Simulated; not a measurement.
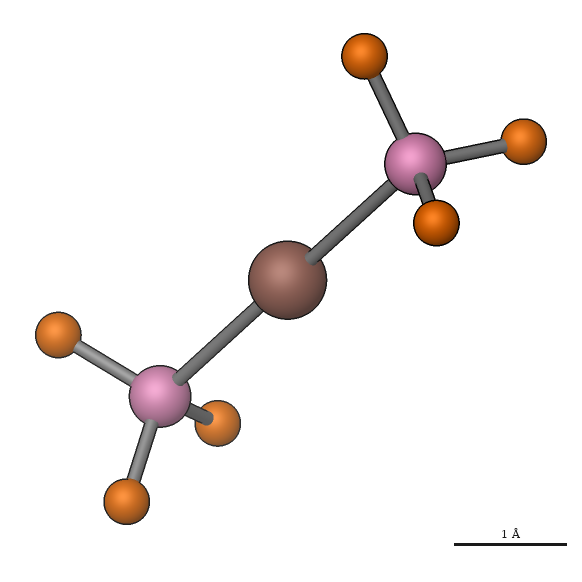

The picture shows a molecular structure as a ball-and-stick model. Colours: zinc brown, carbon pink, hydrogen orange.

The geometry was computed by an optimisation with PBE0-D4/def2-TZVP. No frequency run is at hand to confirm it as a minimum.

What does the picture show?

It has 9 atoms: 2 carbon, 6 hydrogen and 1 zinc (C₂H₆Zn). This geometry has D3h symmetry. Coordination: 1 Zn linear; 2 C tetrahedral.

Timing: the PBE0-D4/def2-TZVP relaxation behind this (9 atoms in its input) needed 4.2 s of wall time on 8 threads of Arm Neoverse V1. The host was shared with other jobs. The program was a development build.
